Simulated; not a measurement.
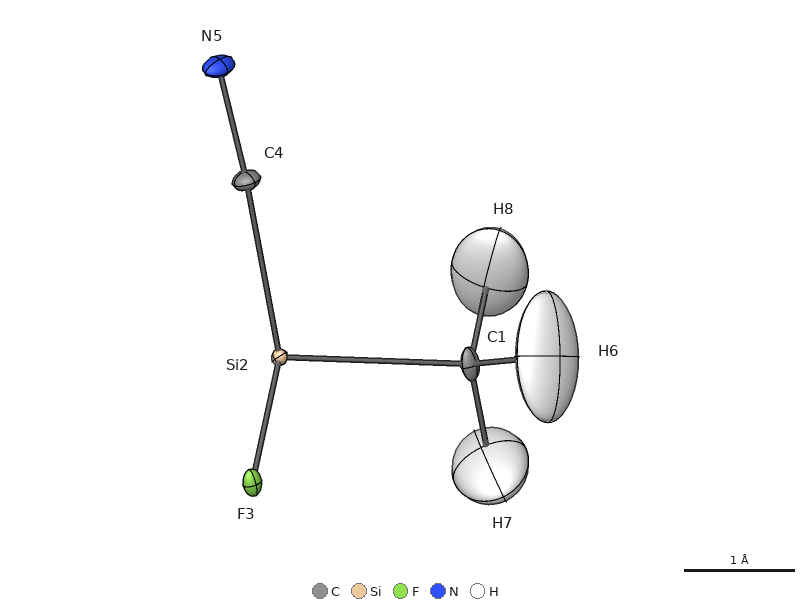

Displacement ellipsoids at the 50 % level, enlarged 1.5 times, from the internal vibrations of the free molecule (harmonic, no overall translation or rotation; no half-axis is drawn under 0.075 Å). State: neutral, doublet. Vibrations computed with UKS PBE0-D4/def2-TZVP. Temperature: 100 K.

Give the displacement parameters, one line for each set of equivalent atoms.

| atom | U_eq (Å²) | rms amplitudes (Å) |
| --- | --- | --- |
| C1 | 0.0026 | 0.029, 0.044, 0.070 |
| Si2 | 0.0011 | 0.028, 0.031, 0.038 |
| F3 | 0.0018 | 0.025, 0.040, 0.058 |
| C4 | 0.0028 | 0.037, 0.057, 0.060 |
| N5 | 0.0031 | 0.035, 0.051, 0.073 |
| H6 | 0.0320 | 0.076, 0.156, 0.257 |
| H7 | 0.0319 | 0.094, 0.155, 0.250 |
| H8 | 0.0320 | 0.084, 0.154, 0.255 |

Cost: the PBE0-D4/def2-TZVP vibrational analysis behind this (8 atoms in its input) took 73 s of wall time on 4 threads of Intel Xeon at 2.8 GHz. The host was shared with other jobs. The program was a development build.
